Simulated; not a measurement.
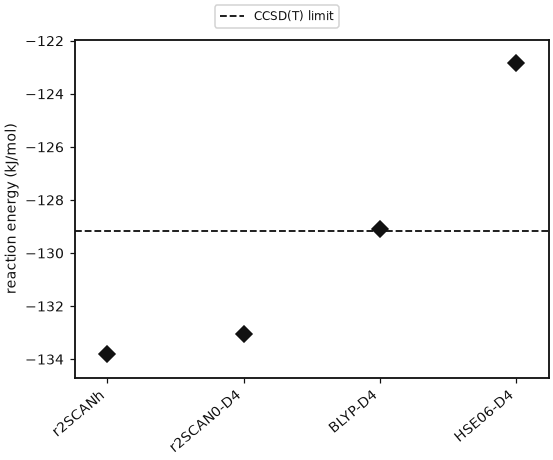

Electronic reaction energy of C₂H₅AlF₂O ([OH][Al]([F])[CH2]CF) + H₂O (O) → AlH₂O₂F ([OH][Al]([OH])[F]) + C₂H₅F (CCF) (SMILES in brackets) at several levels (functionals in def2-TZVPP unless a basis is named), isolated molecules at PBE0-D4 triple-zeta geometries, minima by their frequencies, no zero-point or thermal terms. The line is frozen-core CCSD(T) at the basis limit (MP2 extrapolated from triple and quadruple zeta, plus CCSD(T) less MP2 in a smaller set). No dispersion term is added to r2SCANh.

### What range do the values span, the line included?

From −133.8 kJ/mol (r2SCANh) to −122.8 kJ/mol (HSE06-D4).

### Which level comes closest to the line (CCSD(T) limit), and which misses most?

Closest BLYP-D4 (−129.1 kJ/mol), against −129.2 kJ/mol; farthest HSE06-D4 (−122.8 kJ/mol).

Caveats: one conformer of each flexible molecule.
